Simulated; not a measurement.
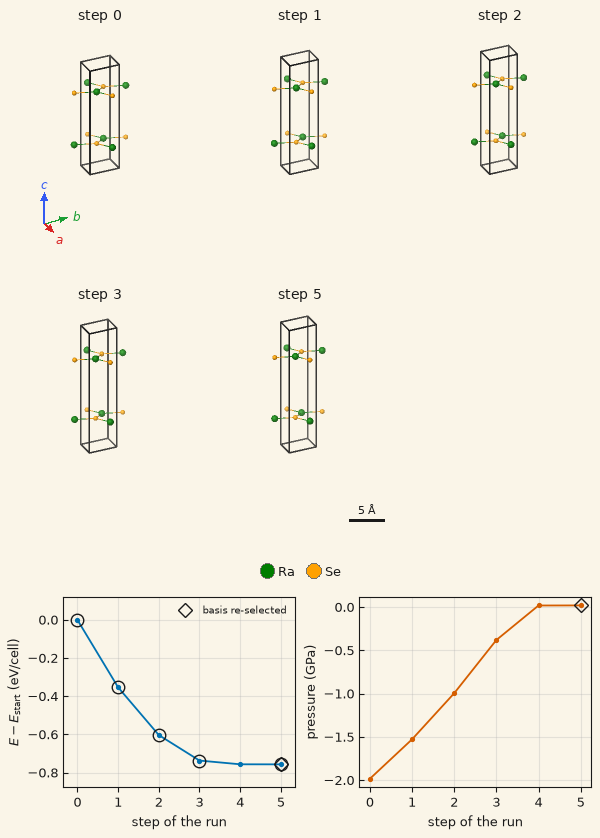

Frames of a relaxation of solid RaSe (built on the hBN type) (coarse preliminary run), marked on the history of the run. The picture is a ball-and-stick view of the cell of the calculation, seen slightly off an axis.

Computed with an electronic-structure code, DFT LDA, scalar-relativistic, plane waves, PAW. Set-up: plane-wave cutoff 600 eV; k-point mesh 4 × 4 × 2; occupations gaussian; smearing width 0.05 eV; no spin polarisation; cell relaxed at fixed volume; force threshold 0.04 eV/Å; at most 40 steps.

Question: What happens along the run?

Answer: No atom moves by more than 0.005 Å relative to the cell. The drawn cell changes at constant volume: a = b 5.836 → 5.368 Å (−8.0 %), c 15.524 → 18.349 Å (+18.2 %). Near-neighbour distances that change, for instance: Ra–Se 3.369 → 3.099 Å. The space group stays P6_3/mmc (No. 194). Over 4 accepted moves (5 points after the start) the energy falls by 0.757 eV per cell of the calculation. All forces vanish by symmetry, so only the cell relaxes. The pressure goes from −1.98 to 0.02 GPa. The SCF was repeated once at an unchanged geometry on a basis and grid sized afresh for the cell, which shifted the energy by 0.3 meV per cell of the calculation at most. From step 0 to 1: energy −0.353 eV per cell of the calculation. From step 1 to 2: energy −0.250 eV per cell of the calculation. From step 2 to 3: energy −0.134 eV per cell of the calculation. From step 3 to 5: energy −19.8 meV per cell of the calculation.

Cost: the LDA fixed-volume relaxation behind this (4 atoms in its input) needed 66 s of wall time on 4 threads of Arm Neoverse N1, with a peak memory of 2 GiB. Command: `dft run input.yaml --threads 4 --pin off --max-ram 4096MiB --backend cpu --events-out ev --progress --plain --runs-dir out`. The host was shared, so the time is rough. The program was a development build.
